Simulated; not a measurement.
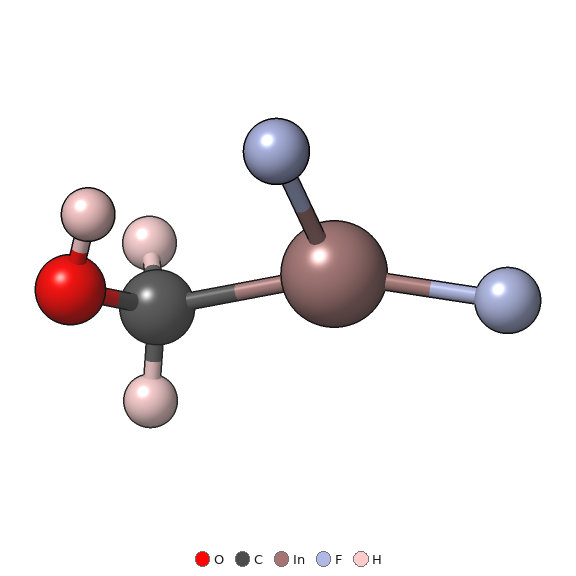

Rendered structure (ball-and-stick style). Every bond is drawn as one stick, whatever its order.

**Which formula does it have?**

CH3F2InO, 8 atoms: 1 carbon, 3 hydrogen, 2 fluorine, 1 indium and 1 oxygen.

**How many atoms are distinct by symmetry?**

8: 1 O, 1 C, 1 In, 1 F, 1 F, 1 H, 1 H, 1 H.

**Name functional groups in it.**

Among them: alcohol.

The parts below concern this one geometry. Atoms keep their numbers from picture to picture. The computed structure is the end point of a PBE0-D4/def2-TZVP optimisation.

Shape

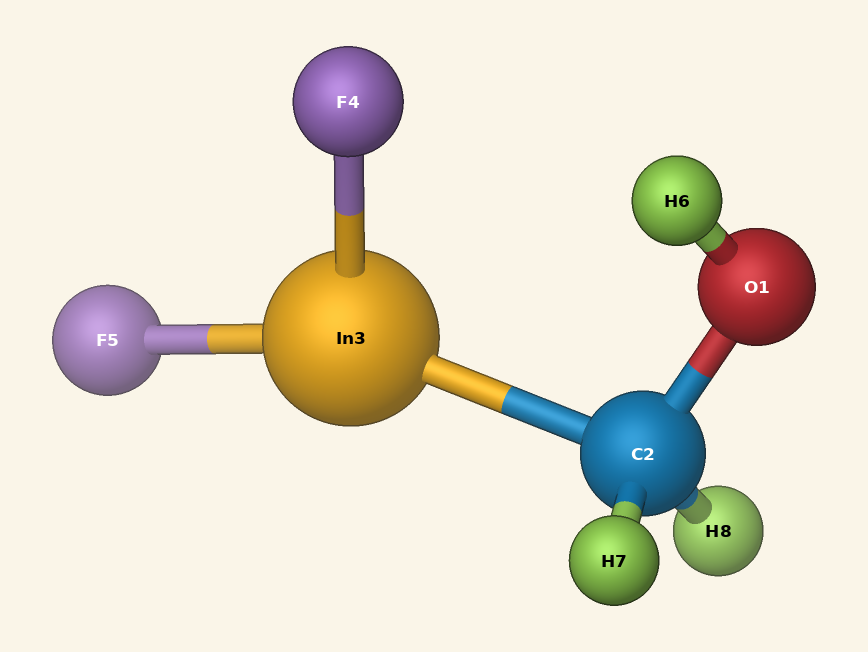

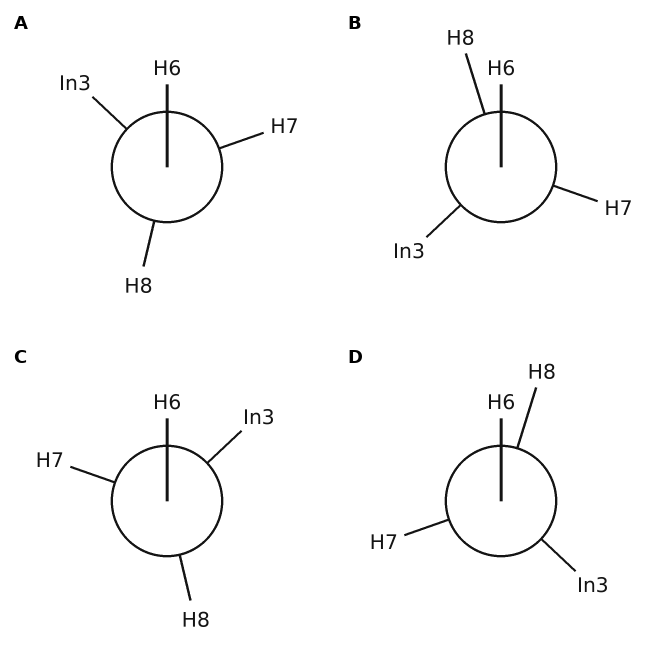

Depth is shown by fading: the farther an atom, the more it takes the colour of the background. Bonds that would overlap in a projection are set slightly apart.

**Which Newman projection shows the view along O1–C2, with O1 in front?**

C. The torsion angle H6–O1–C2–In3 is 47°, synclinal (gauche).

Vibrations

Harmonic vibrations computed with RKS PBE0-D4/def2-TZVP, core potentials on In at a stationary point of the same level.

**List the wavenumbers.**

18 modes: 44, 69, 141, 151, 255, 460, 516, 545, 617, 746, 1096, 1158, 1230, 1397, 1483, 3041, 3156, 3784 cm⁻¹.

Dipole moment

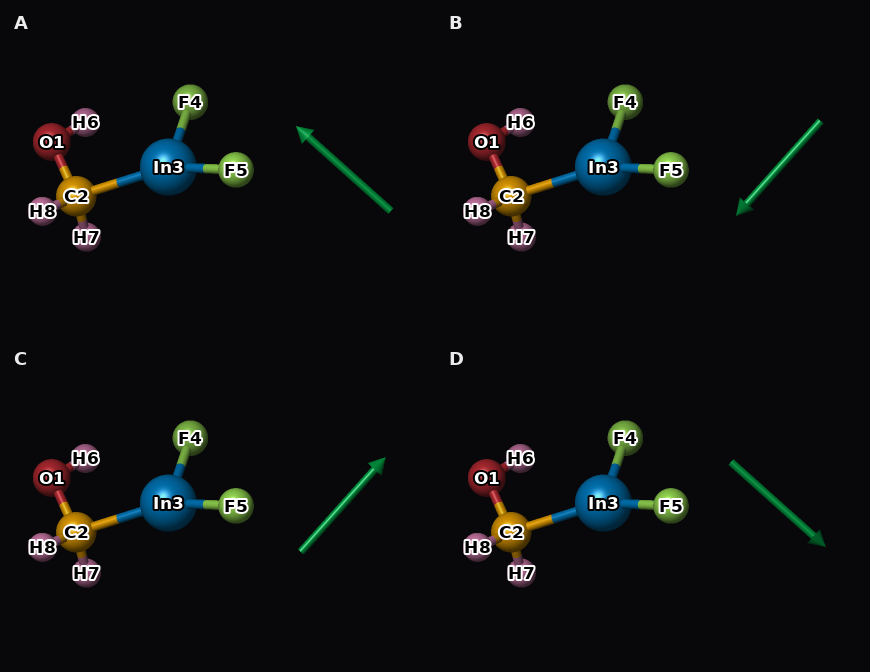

The same molecule four times, each with an arrow. Level of theory: RKS r2SCAN-D4/def2-TZVPP, core potentials on In.

**Which arrow points along the dipole moment, from the negative to the positive end?**

B. The dipole moment is 3.78 D; it points from the side of F4 to the side of H7, H8 (the outermost atoms at the two ends).

Charges

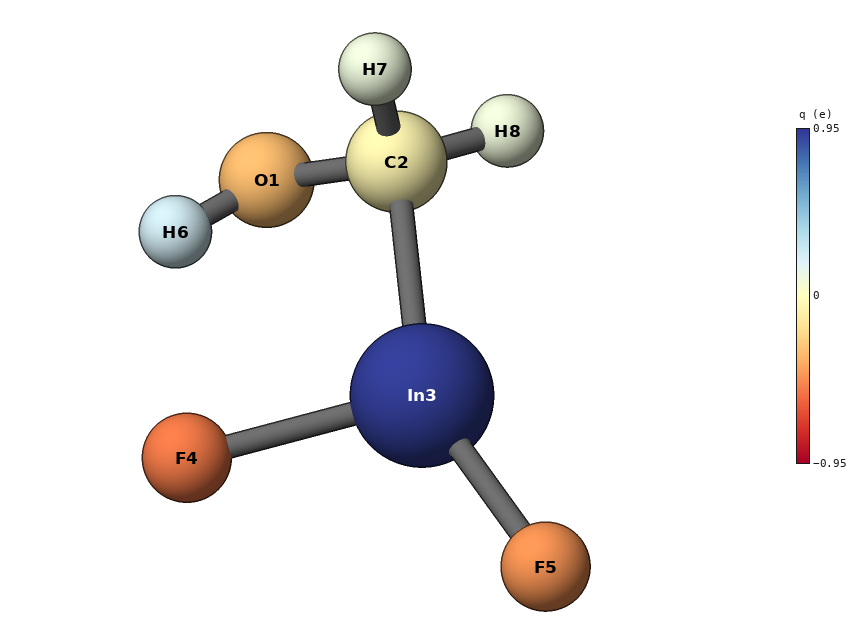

Atoms are coloured by their Mulliken charges. Method: RKS r2SCAN-D4/def2-TZVPP, core potentials on In.

Give the Mulliken charges atom by atom.

```json
{"atom": "O1", "value (e)": "−0.31"}
{"atom": "C2", "value (e)": "−0.05"}
{"atom": "In3", "value (e)": "0.91"}
{"atom": "F4", "value (e)": "−0.52"}
{"atom": "F5", "value (e)": "−0.45"}
{"atom": "H6", "value (e)": "0.23"}
{"atom": "H7", "value (e)": "0.10"}
{"atom": "H8", "value (e)": "0.10"}
```

Mulliken values depend strongly on the basis set and can even reverse the polarity of a bond.

Wall-clock times with 8 atoms in the input: r2SCAN-D4/def2-TZVPP single point, 5.5 s on 2 threads; PBE0-D4/def2-TZVP vibrational analysis, 64 s on one NVIDIA H100 GPU, with 2 threads; PBE0-D4/def2-TZVP relaxation, 66 s on one NVIDIA H100 GPU, with 2 threads. They ran on 2 threads of AMD EPYC 7R13, plus one NVIDIA H100 GPU for 2 of the runs. Launch command of the longest: `dft run in.yaml --threads 2 --pin off --events-out ev --progress --plain --max-ram 32768MiB --backend cuda --devices 0, --max-vram 18GiB`. Each time covers all that its run computed. The hosts and some GPUs were shared, so the times are rough. The program was a development build.
